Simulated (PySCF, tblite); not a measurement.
# C₄H₁₀O: protonation

What do calculations give for the protonation of C₄H₁₀O (`CC(C)CO`)?

Computed with tblite 0.8.0 and PySCF 2.14.0 and routines of our own; the level stands in each step. Atoms count from 0.

### 1 The system as given

15 atoms, charge 0, multiplicity 1; geometry from: start built from the parent or by distance geometry.

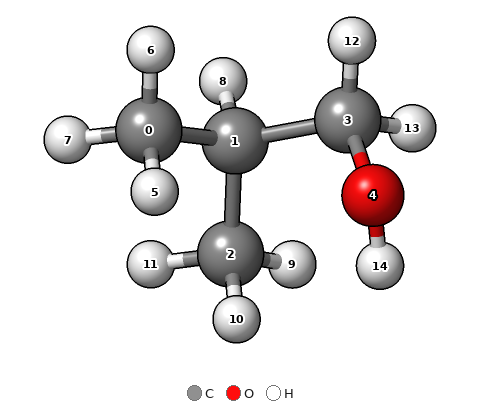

The starting geometry (carbon grey, oxygen red, hydrogen white).

### 2 Relaxing the molecule with GFN2-xTB

What the job is given:

```
{"job": {"kind": "relax", "xc": "GFN2-xTB", "basis": "xTB"}, "charge": 0, "multiplicity": 1}
C     -0.588800     1.407600     0.005100
C     -0.203700     0.045600    -0.535700
C     -0.968100    -1.062200     0.210800
C      1.317200    -0.164200    -0.404300
O      1.757800    -0.083600     0.974500
H     -0.421200     1.511900     1.074600
H     -0.056400     2.212000    -0.520800
H     -1.662900     1.594000    -0.148700
H     -0.436800    -0.019000    -1.580600
H     -0.699900    -2.050100    -0.142300
H     -0.840200    -1.024500     1.284500
H     -2.066800    -0.945100     0.018900
H      1.846900     0.580300    -0.947300
H      1.618700    -1.162200    -0.781900
H      1.395200    -0.824500     1.449400
```

Started as:

```sh
OMP_NUM_THREADS=1 python redox_run.py task.json out
```

One launch serves the whole session: the jobs run in the order shown.

The log of the run:

```text
step      E/eV     max force
  0    -482.18747    1.911
  1    -482.27645    0.461
  2    -482.28361    0.213
  3    -482.28809    0.212
  4    -482.29310    0.186
  5    -482.29534    0.125
  6    -482.29641    0.097
  7    -482.29731    0.097
  8    -482.29821    0.091
  9    -482.29877    0.051
 10    -482.29902    0.045
 11    -482.29917    0.040
 12    -482.29935    0.041
 13    -482.29956    0.038
 14    -482.29976    0.037
 15    -482.29994    0.037
 16    -482.30013    0.042
 17    -482.30037    0.048
 18    -482.30062    0.039
 19    -482.30085    0.037
 20    -482.30105    0.037
 21    -482.30127    0.041
 22    -482.30149    0.035
 23    -482.30165    0.029
 24    -482.30174    0.029
 25    -482.30181    0.024
 26    -482.30188    0.021
 27    -482.30195    0.025
 28    -482.30202    0.026
 29    -482.30211    0.026
 30    -482.30221    0.029
 31    -482.30233    0.026
 32    -482.30243    0.024
 33    -482.30252    0.023
 34    -482.30263    0.028
 35    -482.30272    0.029
 36    -482.30279    0.017
 37    -482.30282    0.017
 38    -482.30285    0.018
 39    -482.30288    0.016
 40    -482.30292    0.017
 41    -482.30297    0.021
 42    -482.30304    0.026
 43    -482.30310    0.026
 44    -482.30316    0.022
 45    -482.30319    0.018
 46    -482.30322    0.014
 47    -482.30324    0.012
 48    -482.30326    0.009
```

Relaxation path: (not every step is listed)

| step | energy from step 0 (eV) | largest force (eV/Å) |
| --- | --- | --- |
| 0 | 0.0000 | 1.9111 |
| 1 | -0.0890 | 0.4615 |
| 2 | -0.0961 | 0.2127 |
| 3 | -0.1006 | 0.2116 |
| 4 | -0.1056 | 0.1860 |
| 5 | -0.1079 | 0.1251 |
| 6 | -0.1089 | 0.0973 |
| 7 | -0.1098 | 0.0969 |
| 8 | -0.1107 | 0.0907 |
| 11 | -0.1117 | 0.0401 |
| 14 | -0.1123 | 0.0370 |
| 17 | -0.1129 | 0.0481 |
| 20 | -0.1136 | 0.0370 |
| 23 | -0.1142 | 0.0294 |
| 26 | -0.1144 | 0.0210 |
| 29 | -0.1146 | 0.0259 |
| 32 | -0.1150 | 0.0244 |
| 35 | -0.1153 | 0.0289 |
| 38 | -0.1154 | 0.0177 |
| 41 | -0.1155 | 0.0211 |
| 43 | -0.1156 | 0.0264 |
| 44 | -0.1157 | 0.0216 |
| 45 | -0.1157 | 0.0176 |
| 46 | -0.1157 | 0.0141 |
| 47 | -0.1158 | 0.0121 |
| 48 | -0.1158 | 0.0092 |

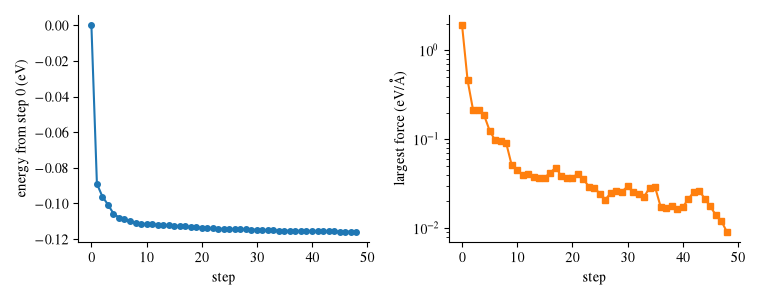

Energy and force, step by step.

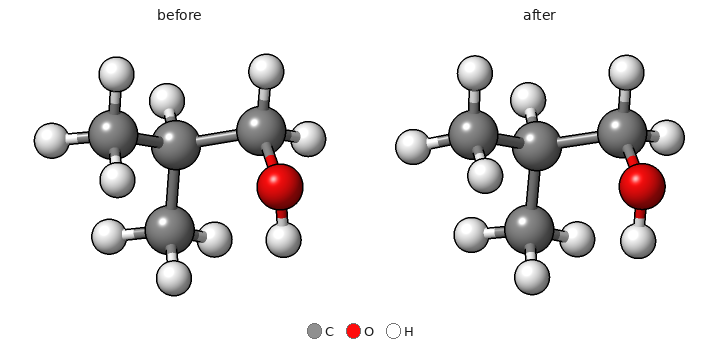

The geometry before (left) and after (right).

Distances of close pairs at the start and the end, largest changes first:

| bond | before (Å) | after (Å) | change (Å) |
| --- | --- | --- | --- |
| C3–O4 | 1.450 | 1.406 | -0.044 |
| C2–H11 | 1.121 | 1.087 | -0.034 |
| C3–H12 | 1.063 | 1.093 | +0.030 |
| C1–H8 | 1.073 | 1.095 | +0.023 |
| C0–H7 | 1.101 | 1.087 | -0.014 |
| O4–H14 | 0.952 | 0.963 | +0.012 |
| C0–H6 | 1.099 | 1.087 | -0.011 |
| C0–C1 | 1.515 | 1.526 | +0.011 |

The final coordinates are the input of the step that follows.

### 3 Vibrational analysis with GFN2-xTB

What the job is given:

```
{"job": {"kind": "ir", "xc": "GFN2-xTB", "basis": "xTB"}, "charge": 0, "multiplicity": 1}
C     -0.592705     1.413807     0.007566
C     -0.201216     0.036127    -0.520272
C     -0.988913    -1.063287     0.193251
C      1.313632    -0.182206    -0.371232
O      1.772567    -0.107696     0.955627
H     -0.279126     1.519148     1.043686
H     -0.110033     2.194887    -0.574813
H     -1.669555     1.553655    -0.048910
H     -0.424833    -0.015022    -1.591424
H     -0.659281    -2.048277    -0.133024
H     -0.867853    -0.991132     1.272902
H     -2.049391    -0.967985    -0.026719
H      1.853262     0.601663    -0.908095
H      1.585323    -1.152385    -0.815560
H      1.309295    -0.775318     1.473194
```

The log of the run:

```text
mode    cm-1     km/mol
  1     105.3      2.70
  2     188.6      0.15
  3     223.1      5.63
  4     264.0      2.34
  5     325.4     87.85
  6     375.9      0.17
  7     391.3     80.54
  8     592.6     11.54
  9     835.3      3.32
 10     915.7      9.52
 11     953.7      3.55
 12     976.1     12.18
 13     994.8      2.77
 14    1042.6     54.85
 15    1102.2     49.81
 16    1150.2      4.99
 17    1194.7      8.95
 18    1207.4     16.44
 19    1297.8     12.77
 20    1326.8      5.56
 21    1336.3     16.29
 22    1353.1     54.04
 23    1407.3      4.66
 24    1419.9      1.81
 25    1479.5      2.22
 26    1494.0      0.98
 27    1495.2      0.20
 28    1506.4      4.25
 29    1513.6      3.25
 30    2858.3     86.11
 31    2935.1     49.82
 32    2980.4     32.57
 33    3018.5     37.79
 34    3022.4     39.45
 35    3035.2     24.54
 36    3038.4     42.49
 37    3043.0     52.85
 38    3043.9     25.07
 39    3546.4     11.88
ZPE 352.843  H(298)-E 373.080  G(298)-E 275.202 kJ/mol  S 328.28 J/(mol K)
```

The strongest bands and the atoms that carry them (share of the mass-weighted mode):

| cm⁻¹ | km/mol | atoms |
| --- | --- | --- |
| 325 | 87.8 | H14 50 %, C2 10 % |
| 391 | 80.5 | H14 37 %, C3 14 % |
| 1043 | 54.9 | O4 22 %, C3 22 %, H8 14 %, H11 11 % |
| 1102 | 49.8 | H12 29 %, H14 20 %, C1 13 % |
| 1353 | 54.0 | H12 43 %, H13 19 %, C3 18 %, H14 12 % |
| 2858 | 86.1 | H13 93 % |
| 2935 | 49.8 | H8 92 % |
| 3043 | 52.9 | H11 69 %, H6 16 % |

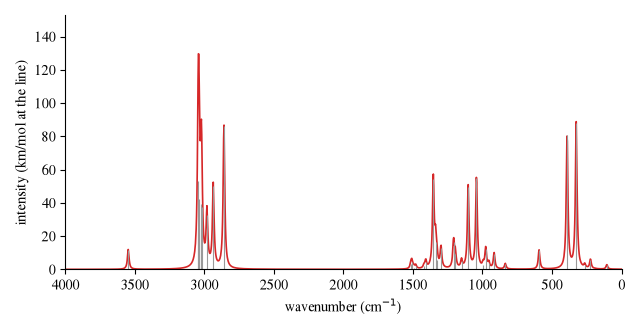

The infrared spectrum from these modes, unscaled. Lines are broadened to a width of 14 cm⁻¹ (Lorentzian).

### 4 Optimising the geometry at PBE0-D3(BJ)/def2-SVP

The job, as its differences from that of step 3:

```diff
@@ -1,2 +1,2 @@
-{"job": {"kind": "ir", "xc": "GFN2-xTB", "basis": "xTB"}, "charge": 0, "multiplicity": 1}
+{"job": {"xc": "PBE0", "basis": "def2-SVP", "d3": "d3bj", "grid": 1, "kind": "geom"}, "charge": 0, "multiplicity": 1}
 C     -0.592705     1.413807     0.007566
```

The log of the run:

```text
step   0  E = -233.22707893  max force = 0.012372
step   1  E = -233.22836416  max force = 0.002161
step   2  E = -233.22838986  max force = 0.000139
step   3  E = -233.22839319  max force = 0.000427
optimisation converged
```

Wall time 20 s (1 thread of Arm Neoverse V1, shared host); peak memory 0.49 GiB.

Relaxation path:

| step | energy from step 0 (eV) | largest force component (eV/Å) |
| --- | --- | --- |
| 0 | 0.0000 | 0.6362 |
| 1 | -0.0350 | 0.1111 |
| 2 | -0.0357 | 0.0071 |
| 3 | -0.0358 | 0.0220 |

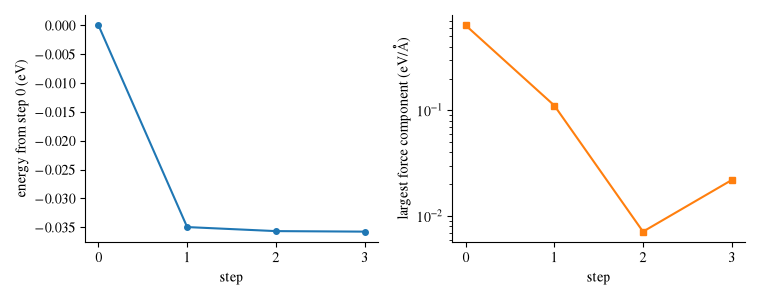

Energy and largest force along the relaxation.

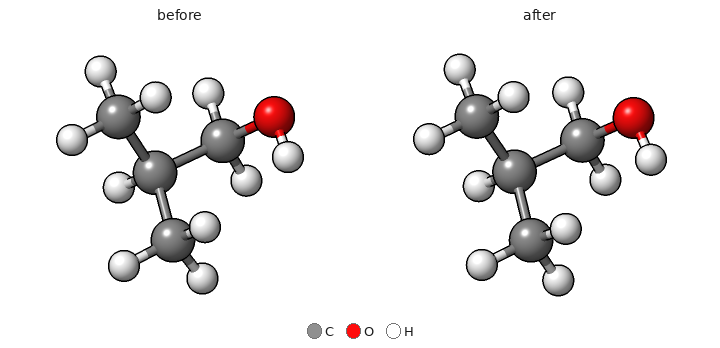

The geometry before (left) and after (right).

Distances of close pairs at the start and the end, largest changes first:

| bond | before (Å) | after (Å) | change (Å) |
| --- | --- | --- | --- |
| C2–H10 | 1.089 | 1.103 | +0.014 |
| C0–H6 | 1.087 | 1.101 | +0.014 |
| C0–H7 | 1.087 | 1.101 | +0.013 |
| C2–H9 | 1.089 | 1.102 | +0.013 |
| C2–H11 | 1.087 | 1.100 | +0.013 |
| C0–H5 | 1.088 | 1.101 | +0.013 |
| C1–H8 | 1.095 | 1.105 | +0.010 |
| C3–H12 | 1.093 | 1.102 | +0.009 |

The end geometry stands in the next job.

| at the end point | value |
| --- | --- |
| point group (found at 0.08 Å tolerance) | C1 |
| rotational constants (GHz, main isotopes) | 6.251, 4.006, 3.186 |
| dipole moment (D) | 1.59 |

### 5 Harmonic vibrations (C4H10O): PBE0-D3(BJ)/def2-SVP

What the job is given:

```
{"job": {"xc": "PBE0", "basis": "def2-SVP", "d3": "d3bj", "grid": 2, "kind": "hessian"}, "charge": 0, "multiplicity": 1}
C     -0.596773     1.423970     0.001980
C     -0.191200     0.046203    -0.508023
C     -0.993755    -1.059885     0.170863
C      1.312902    -0.178582    -0.342218
O      1.746510    -0.120736     0.991800
H     -0.306511     1.536681     1.057717
H     -0.096489     2.223627    -0.566004
H     -1.683362     1.581180    -0.076971
H     -0.392825    -0.005679    -1.593511
H     -0.703960    -2.057889    -0.196038
H     -0.849372    -1.042066     1.264493
H     -2.072842    -0.938713    -0.007126
H      1.862511     0.612347    -0.877389
H      1.594321    -1.140621    -0.817550
H      1.358163    -0.863869     1.463982
```

The log of the run:

```text
coarse grid: 11632 points
cycle   1  E = -233.1059901397  dE =  2.985e-01  |g| = 6.257e-01  |ddm| = 3.572e+00
cycle   2  E = -233.0518869101  dE =  5.410e-02  |g| = 8.305e-01  |ddm| = 1.477e+00
cycle   3  E = -233.1875745990  dE = -1.357e-01  |g| = 6.421e-02  |ddm| = 9.235e-01
cycle   4  E = -233.1882824636  dE = -7.079e-04  |g| = 2.863e-02  |ddm| = 8.568e-02
cycle   5  E = -233.1884802317  dE = -1.978e-04  |g| = 5.417e-03  |ddm| = 3.320e-02
cycle   6  E = -233.1884868103  dE = -6.579e-06  |g| = 1.175e-03  |ddm| = 7.042e-03
final grid: 109760 points
cycle   7  E = -233.2283919263  dE = -2.939e-05  |g| = 9.068e-03  |ddm| = 3.019e-02
cycle   8  E = -233.2283789468  dE =  1.298e-05  |g| = 1.196e-02  |ddm| = 1.973e-02
cycle   9  E = -233.2284116174  dE = -3.267e-05  |g| = 8.315e-04  |ddm| = 1.138e-02
cycle  10  E = -233.2284117588  dE = -1.414e-07  |g| = 1.660e-04  |ddm| = 9.212e-04
cycle  11  E = -233.2284117642  dE = -5.401e-09  |g| = 3.274e-05  |ddm| = 1.869e-04
cycle  12  E = -233.2284117644  dE = -2.052e-10  |g| = 1.428e-05  |ddm| = 4.701e-05
cycle  13  E = -233.2284117644  dE = -4.422e-11  |g| = 1.243e-06  |ddm| = 1.326e-05
converged SCF energy = -233.2284117644

mode    cm-1
  1     127.4
  2     223.4
  3     244.1
  4     277.0
  5     296.6
  6     377.2
  7     384.9
  8     609.3
  9     809.4
 10     903.0
 11     937.7
 12     964.7
 13     980.3
 14    1051.9
 15    1122.3
 16    1165.6
 17    1206.6
 18    1234.7
 19    1334.4
 20    1347.5
 21    1374.3
 22    1390.2
 23    1405.0
 24    1418.1
 25    1456.2
 26    1464.4
 27    1472.6
 28    1485.7
 29    1488.0
 30    2999.1
 31    3041.8
 32    3051.7
 33    3055.3
 34    3108.1
 35    3129.3
 36    3147.2
 37    3148.4
 38    3156.0
 39    3887.9
ZPE 360.540  H(298)-E 380.502  G(298)-E 283.370 kJ/mol  S 325.78 J/(mol K)
```

It took 4.5 min on 1 thread of Arm Neoverse V1, shared host; peak memory 1.7 GiB.

Zero-point energy 360.54 kJ/mol (xTB gave 352.84).

### 6 Single point (C₄H₁₀O): wB97X-D3(BJ)/def2-TZVP

Geometry: PBE0-D3(BJ)/def2-SVP.

The job, as its differences from that of step 5:

```diff
@@ -1,2 +1,2 @@
-{"job": {"xc": "PBE0", "basis": "def2-SVP", "d3": "d3bj", "grid": 2, "kind": "hessian"}, "charge": 0, "multiplicity": 1}
+{"job": {"kind": "sp", "xc": "wB97X", "basis": "def2-TZVP", "d3": "d3bj", "grid": 2}, "charge": 0, "multiplicity": 1}
 C     -0.596773     1.423970     0.001980
```

The log of the run:

```text
coarse grid: 11632 points
cycle   1  E = -233.8102167454  dE =  5.331e-01  |g| = 5.937e-01  |ddm| = 2.523e+00
cycle   2  E = -233.8171081785  dE = -6.891e-03  |g| = 6.146e-01  |ddm| = 9.308e-01
cycle   3  E = -233.8782001574  dE = -6.109e-02  |g| = 4.206e-02  |ddm| = 4.585e-01
cycle   4  E = -233.8785749226  dE = -3.748e-04  |g| = 1.443e-02  |ddm| = 4.284e-02
cycle   5  E = -233.8786243734  dE = -4.945e-05  |g| = 4.630e-03  |ddm| = 1.680e-02
cycle   6  E = -233.8786297506  dE = -5.377e-06  |g| = 6.691e-04  |ddm| = 4.652e-03
final grid: 109760 points
cycle   7  E = -233.8677302226  dE = -5.702e-05  |g| = 4.307e-03  |ddm| = 4.214e-02
cycle   8  E = -233.8677312285  dE = -1.006e-06  |g| = 3.890e-03  |ddm| = 8.235e-03
cycle   9  E = -233.8677338489  dE = -2.620e-06  |g| = 4.485e-04  |ddm| = 2.481e-03
cycle  10  E = -233.8677338827  dE = -3.377e-08  |g| = 2.176e-04  |ddm| = 8.003e-04
cycle  11  E = -233.8677338932  dE = -1.049e-08  |g| = 2.369e-05  |ddm| = 2.937e-04
cycle  12  E = -233.8677338935  dE = -2.956e-10  |g| = 9.599e-06  |ddm| = 8.258e-05
converged SCF energy = -233.8677338935
```

Wall time 12 s (1 thread of Arm Neoverse V1, shared host); peak memory 0.72 GiB.

### 7 Relaxing the molecule with GFN2-xTB

This step treats C4H11O+, `CC(C)C[OH2+]`.

What the job is given:

```
{"job": {"kind": "relax", "xc": "GFN2-xTB", "basis": "xTB"}, "charge": 1, "multiplicity": 1}
C     -0.580500     1.417900    -0.003300
C     -0.201900     0.054900    -0.531000
C     -0.976300    -1.067500     0.174100
C      1.310400    -0.164000    -0.362800
O      1.743300    -0.124600     1.003100
H     -0.317500     1.535000     1.048900
H     -0.096100     2.229500    -0.577000
H     -1.671900     1.590200    -0.071900
H     -0.383800    -0.012500    -1.594700
H     -0.713300    -2.060600    -0.190700
H     -0.856300    -1.046000     1.257600
H     -2.081300    -0.945400    -0.007300
H      1.851300     0.614700    -0.860800
H      1.601700    -1.142500    -0.826400
H      1.350700    -0.846900     1.464500
H      1.300900     0.695300     1.365500
```

The log of the run:

```text
step      E/eV     max force
  0    -483.40128    1.896
  1    -483.51270    0.800
  2    -483.52997    0.338
  3    -483.54255    0.266
  4    -483.54909    0.225
  5    -483.55287    0.148
  6    -483.55471    0.111
  7    -483.55599    0.111
  8    -483.55730    0.112
  9    -483.55834    0.069
 10    -483.55887    0.042
 11    -483.55913    0.038
 12    -483.55940    0.048
 13    -483.55975    0.050
 14    -483.56015    0.051
 15    -483.56060    0.051
 16    -483.56114    0.060
 17    -483.56174    0.073
 18    -483.56228    0.060
 19    -483.56266    0.047
 20    -483.56296    0.039
 21    -483.56336    0.056
 22    -483.56390    0.074
 23    -483.56448    0.060
 24    -483.56492    0.059
 25    -483.56524    0.046
 26    -483.56554    0.045
 27    -483.56581    0.041
 28    -483.56603    0.030
 29    -483.56620    0.029
 30    -483.56640    0.039
 31    -483.56664    0.048
 32    -483.56689    0.040
 33    -483.56708    0.031
 34    -483.56723    0.028
 35    -483.56737    0.028
 36    -483.56750    0.027
 37    -483.56759    0.025
 38    -483.56766    0.020
 39    -483.56771    0.019
 40    -483.56775    0.015
 41    -483.56778    0.009
```

The steps of the relaxation: (not every step is listed)

| step | energy from step 0 (eV) | largest force (eV/Å) |
| --- | --- | --- |
| 0 | 0.0000 | 1.8959 |
| 1 | -0.1114 | 0.7995 |
| 2 | -0.1287 | 0.3381 |
| 3 | -0.1413 | 0.2661 |
| 4 | -0.1478 | 0.2252 |
| 5 | -0.1516 | 0.1475 |
| 6 | -0.1534 | 0.1114 |
| 7 | -0.1547 | 0.1108 |
| 8 | -0.1560 | 0.1123 |
| 10 | -0.1576 | 0.0419 |
| 12 | -0.1581 | 0.0477 |
| 14 | -0.1589 | 0.0513 |
| 16 | -0.1599 | 0.0598 |
| 18 | -0.1610 | 0.0601 |
| 20 | -0.1617 | 0.0392 |
| 22 | -0.1626 | 0.0739 |
| 24 | -0.1636 | 0.0594 |
| 26 | -0.1643 | 0.0453 |
| 28 | -0.1648 | 0.0301 |
| 30 | -0.1651 | 0.0389 |
| 32 | -0.1656 | 0.0396 |
| 34 | -0.1660 | 0.0282 |
| 36 | -0.1662 | 0.0266 |
| 37 | -0.1663 | 0.0254 |
| 38 | -0.1664 | 0.0201 |
| 39 | -0.1664 | 0.0190 |
| 40 | -0.1665 | 0.0151 |
| 41 | -0.1665 | 0.0095 |

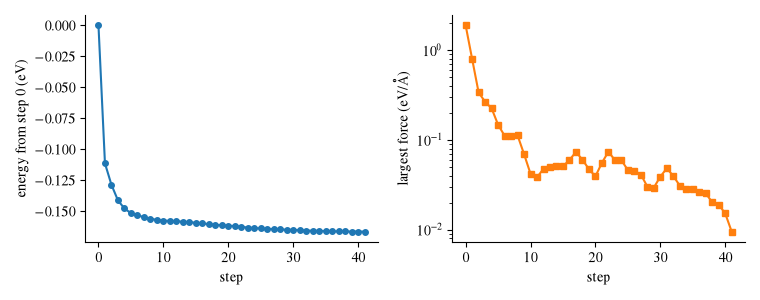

Energy and largest force along the relaxation.

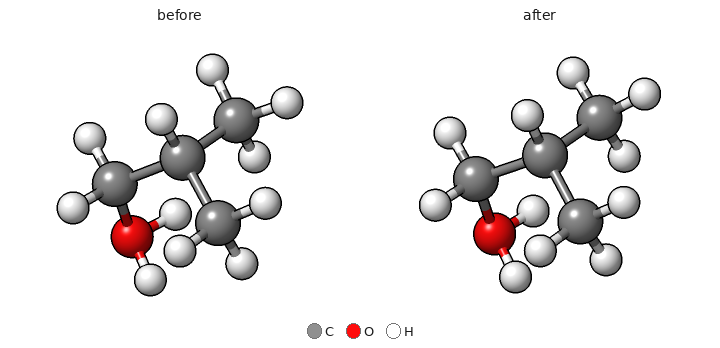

The geometry before (left) and after (right).

Close pairs (by a distance rule), those that changed most:

| bond | before (Å) | after (Å) | change (Å) |
| --- | --- | --- | --- |
| O4–H14 | 0.943 | 0.985 | +0.042 |
| C3–O4 | 1.433 | 1.475 | +0.041 |
| C2–H11 | 1.126 | 1.086 | -0.041 |
| C3–H13 | 1.121 | 1.091 | -0.031 |
| C0–H7 | 1.107 | 1.086 | -0.021 |
| C3–H12 | 1.071 | 1.091 | +0.020 |
| C0–C1 | 1.510 | 1.529 | +0.019 |
| C0–H6 | 1.106 | 1.087 | -0.018 |

The end geometry stands in the next job.

### 8 Vibrational analysis with GFN2-xTB

What the job is given:

```
{"job": {"kind": "ir", "xc": "GFN2-xTB", "basis": "xTB"}, "charge": 1, "multiplicity": 1}
C     -0.588676     1.427054     0.013662
C     -0.210445     0.047854    -0.526936
C     -0.964363    -1.065545     0.200740
C      1.295001    -0.167997    -0.423890
O      1.721484    -0.141017     0.987620
H     -0.472342     1.499282     1.096393
H     -0.004544     2.210195    -0.463371
H     -1.634471     1.628140    -0.197796
H     -0.458336     0.005504    -1.589729
H     -0.632197    -2.047798    -0.126684
H     -0.868047    -0.994130     1.284769
H     -2.024725    -0.992807    -0.020723
H      1.858723     0.620147    -0.924775
H      1.605047    -1.136153    -0.818594
H      1.256710    -0.881738     1.440807
H      1.400546     0.716228     1.356178
```

The log of the run:

```text
mode    cm-1     km/mol
  1      78.9      1.06
  2     163.8     62.18
  3     216.9     12.46
  4     224.5      2.17
  5     241.5     44.74
  6     370.9      3.80
  7     384.8      4.85
  8     566.3     32.51
  9     832.0     43.21
 10     846.2     28.25
 11     893.1     32.59
 12     948.2    250.84
 13     951.3     41.77
 14     963.5      6.38
 15     997.4      7.94
 16     999.0    180.05
 17    1103.1     24.41
 18    1158.4      0.29
 19    1183.4      2.49
 20    1208.7     18.46
 21    1279.5     20.99
 22    1292.1      0.50
 23    1303.2      1.10
 24    1384.6    151.27
 25    1421.0     17.10
 26    1430.6      6.72
 27    1442.9      9.49
 28    1471.7      4.20
 29    1485.1      7.73
 30    1507.4      6.11
 31    1515.8     23.27
 32    2986.0     19.05
 33    2993.2      0.29
 34    3004.8     50.18
 35    3035.4      0.95
 36    3037.4      0.97
 37    3050.0     15.13
 38    3052.0     11.00
 39    3080.7      0.63
 40    3083.5      0.63
 41    3155.0    220.49
 42    3194.6    153.18
ZPE 380.041  H(298)-E 401.386  G(298)-E 301.221 kJ/mol  S 335.95 J/(mol K)
```

The strongest bands and the atoms that carry them (share of the mass-weighted mode):

| cm⁻¹ | km/mol | atoms |
| --- | --- | --- |
| 164 | 62.2 | H15 43 %, H14 41 % |
| 242 | 44.7 | O4 39 %, C2 14 %, C0 11 % |
| 948 | 250.8 | H15 25 %, H14 15 %, H9 12 %, O4 11 % |
| 999 | 180.1 | C3 15 %, H15 11 %, H6 10 %, H9 10 % |
| 1385 | 151.3 | H14 41 %, H15 41 % |
| 3005 | 50.2 | H10 57 %, H8 26 % |
| 3155 | 220.5 | H15 90 % |
| 3195 | 153.2 | H14 91 % |

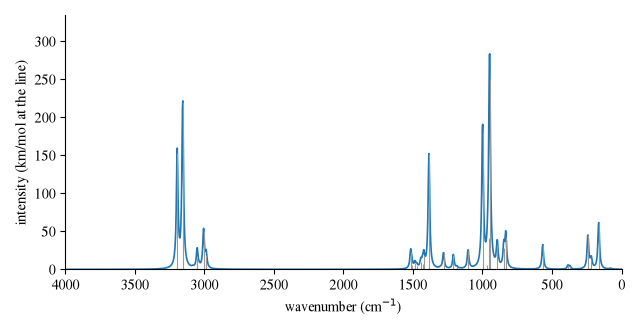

The infrared spectrum from these modes, unscaled. Lines are broadened to a width of 14 cm⁻¹ (Lorentzian).

(Part 1 of 2 ends here.)
